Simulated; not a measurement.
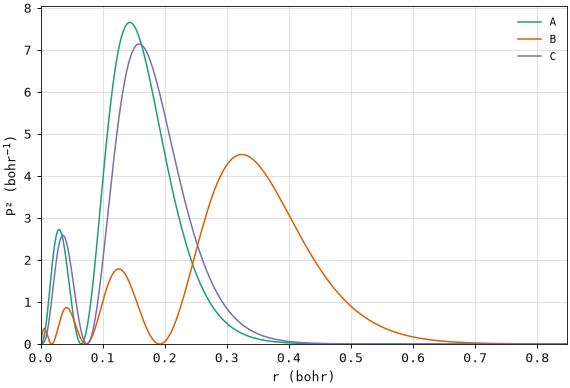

The Po⁵⁴⁺ ion in the configuration [Ar] 3d10 4s2. All numbers are computed, not measured: Dirac Kohn-Sham, PBE, spin-unpolarised, spherical densities, finite nucleus (the in-house radial solver).

The plot shows the radial probability densities P² (large components) of 4s, 3p3/2 and 3p1/2.

Which curve belongs to which orbital?

Answer. A is 3p1/2; B is 4s; C is 3p3/2. 3p1/2: outer maximum at 0.144 bohr, ⟨r⟩ = 0.155 bohr, 1 node, eigenvalue −6676 eV; 3p3/2: outer maximum at 0.159 bohr, ⟨r⟩ = 0.171 bohr, 1 node, eigenvalue −6097 eV; 4s: outer maximum at 0.324 bohr, ⟨r⟩ = 0.326 bohr, 3 nodes, eigenvalue −3433 eV.

Time and hardware: the run behind this took 0.1 s on one thread (processor not recorded).
